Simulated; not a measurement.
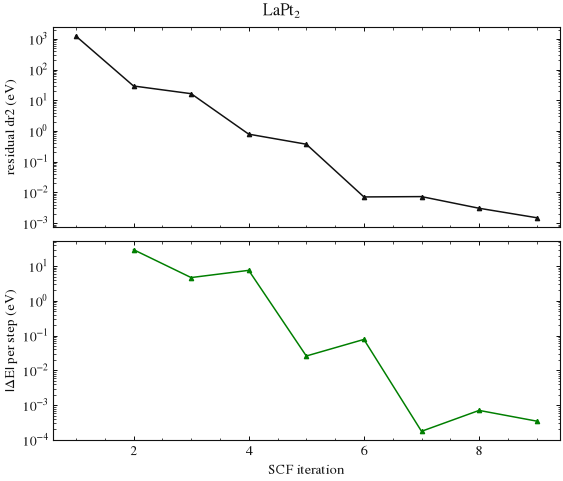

The plot shows the SCF iterations of a calculation: density residual dr2, step-to-step change of the Harris–Foulkes energy.

LaPt2 (6 atoms in the cell), run with an electronic-structure code.

```
crystal:
  lattice:
    - [5.5599040586, 0.0, 0.0]
    - [0.0, 5.5599040586, 0.0]
    - [2.7799520293, 2.7799520293, 3.9314458626]
  atoms:
    - { symbol: La, position: [0.75, 0.25, 0.5] }
    - { symbol: La, position: [0.5, 0.5, 0.0] }
    - { symbol: Pt, position: [0.625, 0.875, 0.25] }
    - { symbol: Pt, position: [0.125, 0.875, 0.25] }
    - { symbol: Pt, position: [0.125, 0.375, 0.75] }
    - { symbol: Pt, position: [0.125, 0.875, 0.75] }
basis:
  ecutwfc: 420
kpoints:
  mp_grid: { grid: [6, 6, 9] }
hamiltonian:
  xc: pbe
  pseudopotentials: { kind: paw_fr }
scf:
  occupations: { method: gaussian, width: 0.1 }
output:
  forces: true
  eigenvalues: true
  stress: true
magnetization:
  noncollinear: true
  spin_orbit: true
```

Command:
```bash
dft run input.yaml --threads 4 --pin off --max-ram 10240MiB --backend cpu --events-out ev --progress --plain --runs-dir out
```

**How did this run end?**

It was still iterating, at step 9, when the time limit ended it. The residual is still falling at the last step (down to 1.5 × 10⁻³). From the first spectrum the program read the system as a metal and chose the Kerker preconditioner.

Run time: the run behind this (6 atoms in its input) was stopped at its time limit after 86 s of wall time on 4 threads of Arm Neoverse V2, with a peak memory of 2.4 GiB. The host was shared with other jobs. The program was a development build.
